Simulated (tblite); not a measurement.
# Run report: CH10N2OSi3, geometry relaxation (part 1 of 2)

The run: geometry relaxation of CH10N2OSi3. Method and program: GFN2-xTB geometry optimisation, gas phase (tblite 0.8.0).

It belongs to a series of runs on one base structure; here: constitutional isomer.

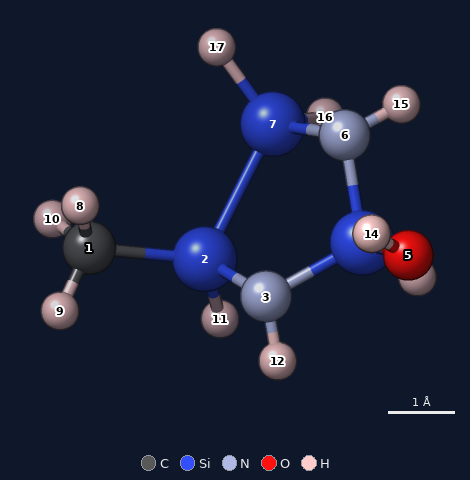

Fig. 1: The input geometry (ball-and-stick view, seen at a tilt; atoms are numbered from 1 in the order of the input).

## The input
```
{"job": {"kind": "relax", "xc": "GFN2-xTB", "basis": "xTB"}, "charge": 0, "multiplicity": 1}
C      2.424900     0.346400    -0.937200
Si     1.115200    -0.356500     0.139700
N     -0.132000    -1.114000    -0.743100
Si    -1.564600    -0.762900     0.092900
O     -2.767100    -1.074000    -0.958400
N     -1.663500     0.886400     0.400700
Si    -0.175200     1.306300     1.155700
H      2.004400     1.053400    -1.663400
H      2.943600    -0.436600    -1.494700
H      3.165700     0.891200    -0.352700
H      1.634600    -1.366100     1.110300
H     -0.014000    -2.119200    -0.771600
H     -1.689900    -1.569600     1.339500
H     -2.676800    -0.557200    -1.783800
H     -2.437300     1.075700     1.032900
H     -0.353200     1.112200     2.631600
H      0.178300     2.696600     0.791500
```

The first line tells a small driver script what to run in tblite; the rest is the geometry in Å.

Run on 1 CPU thread, shared host.

Launch command:
```bash
OMP_NUM_THREADS=1 python <driver script> task.json out
```

## Log
```
step      E/eV     max force
  0    -610.35807    3.060
  1    -610.58282    0.924
  2    -610.67857    0.935
  3    -610.77937    0.836
  4    -610.85544    0.778
  5    -610.93671    0.655
  6    -611.01320    0.741
  7    -611.08209    0.684
  8    -611.14243    0.566
  9    -611.19617    0.520
 10    -611.23909    0.452
 11    -611.26940    0.608
 12    -611.27883    0.432
 13    -611.29718    0.281
 14    -611.30545    0.200
 15    -611.31161    0.164
 16    -611.31668    0.128
 17    -611.32257    0.144
 18    -611.32484    0.122
 19    -611.32620    0.080
 20    -611.32714    0.058
 21    -611.32803    0.073
 22    -611.32906    0.093
 23    -611.33049    0.099
 24    -611.33235    0.112
 25    -611.33445    0.107
 26    -611.33649    0.106
 27    -611.33842    0.094
 28    -611.34048    0.127
 29    -611.34265    0.112
 30    -611.34480    0.127
 31    -611.34706    0.150
 32    -611.34985    0.137
 33    -611.35317    0.166
 34    -611.35612    0.137
 35    -611.35798    0.076
 36    -611.35950    0.086
 37    -611.36129    0.086
 38    -611.36305    0.099
 39    -611.36430    0.070
 40    -611.36498    0.048
 41    -611.36543    0.054
 42    -611.36587    0.059
 43    -611.36632    0.059
 44    -611.36666    0.039
 45    -611.36686    0.030
 46    -611.36700    0.027
 47    -611.36713    0.025
 48    -611.36726    0.022
 49    -611.36739    0.025
 50    -611.36749    0.022
 51    -611.36759    0.028
 52    -611.36772    0.029
 53    -611.36790    0.034
 54    -611.36812    0.032
 55    -611.36832    0.026
 56    -611.36846    0.023
 57    -611.36859    0.027
 58    -611.36877    0.036
 59    -611.36899    0.040
 60    -611.36918    0.031
 61    -611.36929    0.023
 62    -611.36935    0.018
 63    -611.36939    0.017
 64    -611.36945    0.019
 65    -611.36952    0.020
 66    -611.36961    0.022
 67    -611.36968    0.020
 68    -611.36972    0.017
 69    -611.36974    0.013
 70    -611.36977    0.018
 71    -611.36981    0.022
 72    -611.36987    0.022
 73    -611.36992    0.018
 74    -611.36994    0.012
 75    -611.36996    0.010
 76    -611.36998    0.015
 77    -611.37001    0.019
 78    -611.37004    0.016
 79    -611.37006    0.009
```

## Trajectory as extended XYZ (Å, eV, eV/Å), 28 of the 80 frames kept, from step=0 to step=79
```
17
Properties=species:S:1:pos:R:3:forces:R:3 step=0 energy=-610.35807
C     2.4249    0.3464   -0.9372    0.9650   0.4250  -1.0780
Si    1.1152   -0.3565    0.1397    0.3060   0.6910   1.8750
N    -0.1320   -1.1140   -0.7431    0.4700  -0.9370  -0.2950
Si   -1.5646   -0.7629    0.0929   -2.2710  -2.0450  -0.1510
O    -2.7671   -1.0740   -0.9584   -0.1850   0.2250  -0.7690
N    -1.6635    0.8864    0.4007   -0.3440   1.2710   1.0430
Si   -0.1752    1.3063    1.1557    1.5530   0.4250   0.4990
H     2.0044    1.0534   -1.6634    0.1690  -0.2420   0.1660
H     2.9436   -0.4366   -1.4947    0.0100   0.2380   0.0350
H     3.1657    0.8912   -0.3527   -0.0940  -0.1530  -0.0800
H     1.6346   -1.3661    1.1103    0.0660   0.1590  -0.1540
H    -0.0140   -2.1192   -0.7716    0.0060   0.1230  -0.5570
H    -1.6899   -1.5696    1.3395   -0.1810   0.0830  -0.4960
H    -2.6768   -0.5572   -1.7838   -0.2490  -0.5940   0.7480
H    -2.4373    1.0757    1.0329   -0.0540   0.2320  -0.5860
H    -0.3532    1.1122    2.6316    0.1080   0.2250  -0.3810
H     0.1783    2.6966    0.7915   -0.2760  -0.1260   0.1810
17
Properties=species:S:1:pos:R:3:forces:R:3 step=3 energy=-610.77937
C     2.4541    0.3566   -0.9649   -0.2060  -0.1540   0.2830
Si    1.1352   -0.3169    0.2142    0.0950  -0.2350  -0.4810
N    -0.1223   -1.1296   -0.7129   -0.0860  -0.0210   0.8310
Si   -1.6475   -0.8184    0.0812    0.2550   0.4100  -0.2280
O    -2.8174   -1.0962   -0.9905   -0.4040  -0.2120  -0.1030
N    -1.6413    0.8928    0.4510    0.1560  -0.6620   0.4260
Si   -0.1061    1.3252    1.1814   -0.3440   0.0010   0.0100
H     2.0117    1.0493   -1.6674    0.0580   0.0490  -0.1370
H     2.9554   -0.4321   -1.5042    0.1360  -0.0180  -0.1210
H     3.1728    0.8883   -0.3581    0.2510   0.0810  -0.1030
H     1.6468   -1.3612    1.1092    0.2510  -0.0340   0.1690
H    -0.0043   -2.1332   -0.8151    0.1370   0.3400  -0.3150
H    -1.7129   -1.5775    1.3157   -0.4110  -0.3170  -0.0100
H    -2.6917   -0.5717   -1.7777   -0.2060  -0.0570  -0.1850
H    -2.4612    1.1056    1.0107    0.1770   0.3010  -0.3320
H    -0.3410    1.1311    2.6140    0.1850   0.2060   0.2350
H     0.1628    2.7000    0.8036   -0.0460   0.3240   0.0600
17
Properties=species:S:1:pos:R:3:forces:R:3 step=6 energy=-611.01320
C     2.4671    0.3516   -0.9659    0.1530   0.0410  -0.1280
Si    1.1662   -0.3114    0.2358   -0.0700  -0.2420  -0.0630
N    -0.1260   -1.1455   -0.5846   -0.0470  -0.2090  -0.1680
Si   -1.7075   -0.8361    0.0522    0.0030  -0.3470   0.2960
O    -2.9035   -1.1385   -1.0261    0.6050   0.3570   0.2370
N    -1.6016    0.8154    0.5464   -0.3620   0.1250  -0.0620
Si   -0.0781    1.3443    1.2052   -0.2250  -0.1060  -0.0910
H     2.0302    1.0468   -1.6842    0.0900  -0.1020   0.1040
H     2.9824   -0.4260   -1.5263   -0.0570   0.0620   0.0830
H     3.2100    0.8929   -0.3823    0.0170  -0.0380  -0.1640
H     1.6971   -1.3575    1.1309    0.2640   0.0880   0.0920
H     0.0242   -2.1017   -0.8998    0.0010   0.5070  -0.0150
H    -1.8002   -1.6287    1.2803   -0.5020  -0.2540  -0.1950
H    -2.7420   -0.5972   -1.8010   -0.3430  -0.1980  -0.1130
H    -2.4626    1.1771    0.9469    0.3600   0.0490  -0.2410
H    -0.3006    1.1816    2.6369    0.2090   0.2200   0.3700
H     0.1379    2.7450    0.8255   -0.0960   0.0480   0.0590
17
Properties=species:S:1:pos:R:3:forces:R:3 step=9 energy=-611.19617
C     2.4929    0.3459   -0.9738    0.0030  -0.0350  -0.0210
Si    1.1925   -0.3317    0.2484   -0.0060   0.3060   0.3560
N    -0.1385   -1.1781   -0.4680    0.1960   0.1160  -0.3350
Si   -1.7504   -0.8826    0.0704    0.1480   0.0130   0.2680
O    -2.9164   -1.1384   -1.0304    0.1600   0.1040  -0.0110
N    -1.5971    0.7395    0.6300    0.0690   0.3700  -0.1700
Si   -0.0830    1.3470    1.2245    0.1890  -0.0600   0.2300
H     2.0590    1.0342   -1.6921   -0.0900   0.0270  -0.0050
H     3.0067   -0.4192   -1.5423   -0.0110  -0.1830  -0.0030
H     3.2559    0.8944   -0.4292   -0.0240  -0.0190   0.0640
H     1.7937   -1.3379    1.1666    0.1260   0.1770  -0.0990
H     0.0551   -2.0066   -0.9991   -0.0960  -0.1090  -0.1300
H    -1.9787   -1.7328    1.2195   -0.4110  -0.3180   0.0190
H    -2.8469   -0.6501   -1.8497   -0.0830  -0.0760   0.0410
H    -2.4240    1.2645    0.8479   -0.1630  -0.0400  -0.0460
H    -0.2218    1.2725    2.7081    0.1590   0.1560  -0.2140
H     0.0939    2.7914    0.8592   -0.1660  -0.4290   0.0560
17
Properties=species:S:1:pos:R:3:forces:R:3 step=12 energy=-611.27883
C     2.5069    0.3368   -0.9789   -0.0960  -0.0230   0.0850
Si    1.2082   -0.3149    0.2867    0.1220   0.0410  -0.1750
N    -0.1234   -1.1813   -0.4365    0.1100  -0.1100  -0.2200
Si   -1.7489   -0.9080    0.1174    0.1210   0.1880  -0.1200
O    -2.8888   -1.1198   -1.0226   -0.0520  -0.1460   0.1500
N    -1.5890    0.7356    0.6568   -0.1890   0.1580  -0.0150
Si   -0.0747    1.3377    1.2625    0.0060  -0.0280   0.0340
H     2.0659    1.0267   -1.6950   -0.0640  -0.0570   0.0160
H     3.0156   -0.4382   -1.5482   -0.1420  -0.0720   0.0960
H     3.2809    0.8915   -0.4525   -0.0520  -0.0580   0.0570
H     1.8754   -1.2998    1.1781    0.0380   0.1190  -0.0450
H     0.0606   -1.9488   -1.0765   -0.1430   0.2870   0.2890
H    -2.1522   -1.8406    1.1769   -0.0360   0.1200  -0.2300
H    -2.9249   -0.6940   -1.8755    0.1890   0.0720   0.1420
H    -2.4144    1.3126    0.7752    0.1890  -0.3400  -0.0330
H    -0.1483    1.3517    2.7358    0.0470  -0.0130   0.0390
H     0.0439    2.7647    0.8863   -0.0490  -0.1360  -0.0720
17
Properties=species:S:1:pos:R:3:forces:R:3 step=15 energy=-611.31161
C     2.4935    0.3376   -0.9732    0.0260   0.0210  -0.0280
Si    1.2043   -0.3075    0.2707    0.0100  -0.0290   0.0160
N    -0.1166   -1.1541   -0.4806   -0.0050   0.0160  -0.0400
Si   -1.7222   -0.8826    0.1077   -0.0850  -0.0680  -0.0550
O    -2.8774   -1.1240   -1.0072   -0.0460  -0.0640   0.0130
N    -1.5858    0.7623    0.6180   -0.0430   0.0010  -0.0010
Si   -0.0758    1.3297    1.2560    0.0240  -0.0180   0.0200
H     2.0516    1.0252   -1.6894   -0.0110  -0.0300  -0.0110
H     2.9946   -0.4467   -1.5336   -0.0690  -0.0400   0.0410
H     3.2613    0.8860   -0.4338    0.0090  -0.0240  -0.0080
H     1.8506   -1.2953    1.1638    0.0910   0.0500   0.0230
H     0.0444   -1.9769   -1.0397    0.0110   0.0800   0.0320
H    -2.1042   -1.8035    1.1805   -0.0540   0.0450  -0.1480
H    -2.8787   -0.6732   -1.8482    0.0820   0.0230   0.0870
H    -2.4324    1.2729    0.8080    0.0270  -0.0520  -0.0020
H    -0.1679    1.3230    2.7220    0.0520   0.0040   0.1310
H     0.0536    2.7391    0.8691   -0.0180   0.0860  -0.0690
17
Properties=species:S:1:pos:R:3:forces:R:3 step=18 energy=-611.32484
C     2.4954    0.3363   -0.9741   -0.0210  -0.0190   0.0040
Si    1.2144   -0.3042    0.2755   -0.0810   0.0120   0.0910
N    -0.1131   -1.1438   -0.4723   -0.0270  -0.0320  -0.0360
Si   -1.7267   -0.8864    0.1042   -0.0080  -0.0080   0.0080
O    -2.8858   -1.1377   -1.0013   -0.0110  -0.0030  -0.0610
N    -1.5816    0.7550    0.6257   -0.0160  -0.0020   0.0480
Si   -0.0706    1.3257    1.2702   -0.0660   0.0860   0.0570
H     2.0494    1.0167   -1.6921    0.0070   0.0130  -0.0370
H     2.9816   -0.4606   -1.5260   -0.0040  -0.0490  -0.0160
H     3.2680    0.8795   -0.4387    0.0300   0.0050  -0.0310
H     1.8869   -1.2736    1.1686    0.0500   0.0090   0.0190
H     0.0449   -1.9508   -1.0535    0.0360   0.0340   0.0200
H    -2.1578   -1.8201    1.1389    0.0150  -0.0050  -0.0060
H    -2.8780   -0.6777   -1.8357    0.0250   0.0370  -0.0140
H    -2.4305    1.2719    0.7893    0.0560  -0.0390   0.0350
H    -0.1394    1.3432    2.7478    0.0210  -0.0230  -0.0560
H     0.0358    2.7386    0.8635   -0.0070  -0.0140  -0.0230
17
Properties=species:S:1:pos:R:3:forces:R:3 step=20 energy=-611.32714
C     2.4954    0.3349   -0.9745   -0.0370  -0.0260   0.0170
Si    1.2120   -0.3033    0.2827   -0.0170   0.0400   0.0140
N    -0.1150   -1.1449   -0.4681    0.0000   0.0320   0.0150
Si   -1.7314   -0.8894    0.1028    0.0180   0.0230  -0.0150
O    -2.8904   -1.1414   -1.0049    0.0380   0.0240  -0.0220
N    -1.5810    0.7501    0.6336    0.0120  -0.0350   0.0260
Si   -0.0730    1.3308    1.2759   -0.0340   0.0070  -0.0200
H     2.0507    1.0156   -1.6953    0.0160  -0.0200   0.0000
H     2.9800   -0.4651   -1.5264   -0.0330  -0.0150   0.0140
H     3.2722    0.8787   -0.4431   -0.0100  -0.0220  -0.0410
H     1.8979   -1.2696    1.1718    0.0160   0.0200   0.0040
H     0.0490   -1.9431   -1.0575    0.0300  -0.0120  -0.0030
H    -2.1683   -1.8247    1.1304    0.0090  -0.0270   0.0300
H    -2.8785   -0.6767   -1.8363    0.0140   0.0410  -0.0380
H    -2.4265    1.2724    0.7866   -0.0170  -0.0100   0.0480
H    -0.1321    1.3468    2.7507    0.0070  -0.0120  -0.0090
H     0.0318    2.7410    0.8617   -0.0110  -0.0060  -0.0190
17
Properties=species:S:1:pos:R:3:forces:R:3 step=23 energy=-611.33049
C     2.4868    0.3295   -0.9723    0.0180   0.0080  -0.0260
Si    1.2041   -0.2953    0.2919    0.0870  -0.0080  -0.0460
N    -0.1153   -1.1370   -0.4738    0.0500   0.0150   0.0330
Si   -1.7300   -0.8884    0.0982   -0.0090  -0.0680   0.0250
O    -2.8848   -1.1398   -1.0134    0.0360   0.0540  -0.0410
N    -1.5820    0.7464    0.6387   -0.0490  -0.0080   0.0110
Si   -0.0817    1.3375    1.2777    0.0690  -0.0480  -0.0340
H     2.0516    1.0108   -1.6985   -0.0200  -0.0340   0.0040
H     2.9671   -0.4757   -1.5213   -0.0510  -0.0200   0.0240
H     3.2711    0.8729   -0.4515   -0.0110  -0.0280  -0.0040
H     1.9061   -1.2610    1.1734   -0.0330   0.0380  -0.0040
H     0.0566   -1.9423   -1.0519    0.0210   0.0030   0.0010
H    -2.1633   -1.8247    1.1285    0.0060  -0.0160   0.0060
H    -2.8652   -0.6626   -1.8380   -0.0030   0.0210  -0.0350
H    -2.4282    1.2615    0.8023   -0.0830   0.0200   0.0460
H    -0.1285    1.3404    2.7490   -0.0080   0.0210   0.0510
H     0.0287    2.7397    0.8510   -0.0190   0.0490  -0.0110
17
Properties=species:S:1:pos:R:3:forces:R:3 step=26 energy=-611.33649
C     2.4747    0.3192   -0.9728    0.0780   0.0270  -0.0660
Si    1.2043   -0.2807    0.3031    0.0270  -0.0290  -0.0340
N    -0.1073   -1.1228   -0.4734    0.0060  -0.0800   0.0420
Si   -1.7272   -0.8967    0.0965    0.0030   0.0270   0.0150
O    -2.8659   -1.1263   -1.0363    0.0020   0.0130  -0.0190
N    -1.5931    0.7353    0.6570   -0.0380   0.0410   0.0540
Si   -0.0901    1.3430    1.2788    0.0010   0.0100   0.0300
H     2.0497    0.9949   -1.7061   -0.0810   0.0100  -0.0520
H     2.9341   -0.5032   -1.5089    0.0080  -0.0710  -0.0430
H     3.2714    0.8565   -0.4711    0.0630   0.0130   0.0540
H     1.9247   -1.2343    1.1788   -0.0440  -0.0010   0.0380
H     0.0767   -1.9308   -1.0464   -0.0010   0.0440   0.0240
H    -2.1684   -1.8382    1.1210    0.0180  -0.0040  -0.0470
H    -2.8466   -0.6335   -1.8521    0.0240   0.0200  -0.0060
H    -2.4418    1.2461    0.8344   -0.0120  -0.0540   0.0160
H    -0.1160    1.3398    2.7562   -0.0200   0.0540  -0.0470
H     0.0139    2.7438    0.8314   -0.0330  -0.0210   0.0410
17
Properties=species:S:1:pos:R:3:forces:R:3 step=29 energy=-611.34265
C     2.4768    0.3128   -0.9840   -0.0250  -0.0450   0.0130
Si    1.2122   -0.2701    0.3082   -0.0550   0.0540   0.0120
N    -0.0994   -1.1226   -0.4541   -0.0270  -0.0200   0.0550
Si   -1.7289   -0.9018    0.0962    0.0240   0.1050  -0.0320
O    -2.8502   -1.1118   -1.0616    0.0330   0.0060   0.0430
N    -1.6060    0.7234    0.6886    0.0470  -0.0200   0.0100
Si   -0.0951    1.3481    1.2826   -0.0600   0.0020  -0.0140
H     2.0386    0.9796   -1.7209    0.0380  -0.0230   0.0020
H     2.9073   -0.5361   -1.5061    0.0530   0.0510  -0.0550
H     3.2835    0.8425   -0.4857    0.0120  -0.0150  -0.0750
H     1.9374   -1.2099    1.1924   -0.0280  -0.0200   0.0480
H     0.0973   -1.9123   -1.0455   -0.0360  -0.0220  -0.0070
H    -2.1777   -1.8569    1.1043    0.0080  -0.0040  -0.0650
H    -2.8315   -0.6059   -1.8698    0.0490   0.0170   0.0320
H    -2.4583    1.2304    0.8628    0.0220  -0.0650   0.0230
H    -0.1053    1.3539    2.7596   -0.0220   0.0580  -0.0410
H    -0.0077    2.7489    0.8230   -0.0330  -0.0560   0.0540
17
Properties=species:S:1:pos:R:3:forces:R:3 step=32 energy=-611.34985
C     2.4738    0.2976   -0.9959   -0.0420  -0.0440   0.0260
Si    1.2124   -0.2500    0.3176    0.0460  -0.0400   0.0410
N    -0.0919   -1.1235   -0.4295    0.0530   0.0160  -0.0240
Si   -1.7258   -0.8943    0.0901    0.0060  -0.1240   0.0210
O    -2.8257   -1.0927   -1.0875   -0.0050   0.0370  -0.0050
N    -1.6166    0.7104    0.7238   -0.0150  -0.0120  -0.0630
Si   -0.1091    1.3557    1.2860    0.0560  -0.0150   0.0050
H     2.0303    0.9567   -1.7386    0.0890  -0.0300   0.0350
H     2.8807   -0.5691   -1.5108    0.0460   0.0950  -0.0270
H     3.2974    0.8216   -0.5156   -0.0490  -0.0380  -0.1220
H     1.9428   -1.1817    1.2152   -0.0600   0.0370   0.0050
H     0.1144   -1.8971   -1.0385   -0.0610  -0.0270   0.0040
H    -2.1778   -1.8733    1.0725   -0.0230  -0.0080  -0.0420
H    -2.7961   -0.5649   -1.8815    0.0310   0.0070   0.0200
H    -2.4776    1.1944    0.9092   -0.0210   0.0150   0.0500
H    -0.0998    1.3761    2.7556   -0.0250   0.0500   0.0780
H    -0.0383    2.7461    0.8178   -0.0260   0.0790   0.0000
17
Properties=species:S:1:pos:R:3:forces:R:3 step=35 energy=-611.35798
C     2.4640    0.2679   -1.0095    0.0420   0.0170  -0.0520
Si    1.2196   -0.2252    0.3385    0.0240  -0.0400  -0.0090
N    -0.0743   -1.1223   -0.3945   -0.0030   0.0150  -0.0710
Si   -1.7190   -0.9001    0.0858   -0.0100  -0.0690   0.0170
O    -2.7886   -1.0594   -1.1247   -0.0290   0.0090  -0.0090
N    -1.6333    0.6859    0.7702    0.0220   0.0040  -0.0480
Si   -0.1260    1.3659    1.2955    0.0110   0.0460   0.0410
H     2.0303    0.9186   -1.7612   -0.0410   0.0390  -0.0210
H     2.8471   -0.6087   -1.5211    0.0250  -0.0470  -0.0250
H     3.3142    0.7852   -0.5789    0.0190   0.0180   0.0330
H     1.9533   -1.1310    1.2523   -0.0160  -0.0050   0.0460
H     0.1324   -1.8706   -1.0334   -0.0210  -0.0450   0.0080
H    -2.1990   -1.9097    1.0156   -0.0430  -0.0550   0.0290
H    -2.7447   -0.5053   -1.8990    0.0320   0.0260  -0.0060
H    -2.5037    1.1460    0.9784    0.0420  -0.0040   0.0390
H    -0.0876    1.4222    2.7658   -0.0380   0.0210   0.0420
H    -0.0919    2.7529    0.8104   -0.0170   0.0710  -0.0150
17
Properties=species:S:1:pos:R:3:forces:R:3 step=38 energy=-611.36305
C     2.4675    0.2605   -1.0206    0.0030   0.0030   0.0020
Si    1.2252   -0.2260    0.3385   -0.0560   0.0650  -0.0480
N    -0.0698   -1.1217   -0.3973   -0.0590   0.0310  -0.0080
Si   -1.7155   -0.9092    0.0878   -0.0250   0.0950  -0.0110
O    -2.7821   -1.0468   -1.1304    0.0010  -0.0040   0.0020
N    -1.6318    0.6827    0.7674    0.0700  -0.0240   0.0200
Si   -0.1272    1.3727    1.3008   -0.0110   0.0120  -0.0530
H     2.0274    0.9143   -1.7677   -0.0190  -0.0060  -0.0020
H     2.8508   -0.6166   -1.5340   -0.0140  -0.0090  -0.0070
H     3.3195    0.7786   -0.5942    0.0180   0.0190   0.0360
H     1.9417   -1.1227    1.2719    0.0230  -0.0250   0.0370
H     0.1257   -1.8782   -1.0288    0.0420  -0.0590  -0.0150
H    -2.2062   -1.9255    1.0039   -0.0300  -0.0510   0.0350
H    -2.7215   -0.4862   -1.8994    0.0240   0.0140   0.0130
H    -2.5030    1.1289    1.0056    0.0670  -0.0330   0.0060
H    -0.0988    1.4420    2.7745   -0.0290   0.0020  -0.0200
H    -0.1089    2.7654    0.8118   -0.0060  -0.0280   0.0150
```

The GFN2-xTB geometry optimisation behind this (17 atoms in its input) took 0.63 s (wall time) on one thread of Intel Xeon 6975P-C, with a peak memory of 0.18 GiB. The machine was shared, so the time is rough.
